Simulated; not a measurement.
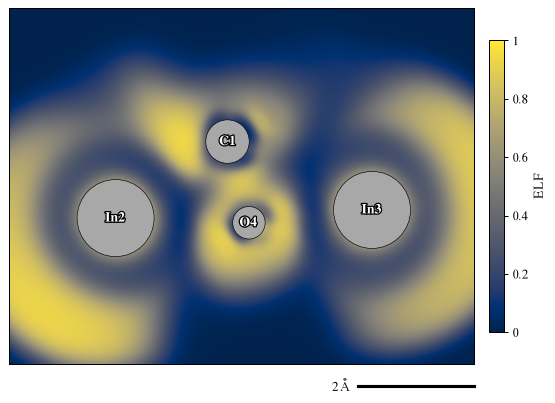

The picture shows: CH2In2O. ELF on the plane of atoms In2, C1 and O4. Grey discs cover the atomic cores.

Geometry: B3LYP-D3(BJ)/def2-SVP; core potentials replace the inner electrons of In.

Computed with isolated molecule in a Gaussian basis; Kohn-Sham density functional theory, functional PBE0.

```yaml
atoms:
  - { symbol: C, position_ang: [-2.0857, 0.4720, 0.5531] }
  - { symbol: In, position_ang: [-2.3517, -1.8612, 0.6259] }
  - { symbol: In, position_ang: [-2.7642, 1.8870, -1.7301] }
  - { symbol: O, position_ang: [-2.6210, 0.0025, -0.7157] }
  - { symbol: H, position_ang: [-2.7760, 1.1046, 1.1398] }
  - { symbol: H, position_ang: [-1.0641, 0.8892, 0.4973] }
```

### What does the map show?

Atoms in the plane: C, In and O. C–O (1.46 Å): the ELF peaks at about 0.85 between the atoms (a shared but strongly polarised pair). In–O (2.14 Å): the ELF peaks at about 0.85 in the valence shell of O, 0.6 Å from its nucleus, and drops to about 0.15 between the two atoms. C–In (2.35 Å): the ELF peaks at about 0.85 in the valence shell of C, 0.7 Å from its nucleus, and drops to about 0.15 between the two atoms. In–O (2.31 Å): the ELF is about 0.10 at the midpoint.

The run behind this (6 atoms in its input) needed 8.4 s of wall time on one thread of Intel Xeon 6975P-C (Granite Rapids). The command was `dft run input.yaml --threads 1 --pin off --max-ram 2610MiB --events-out events.jsonl --progress --plain --runs-dir runs`. The host was shared with other jobs. The program was a development build.
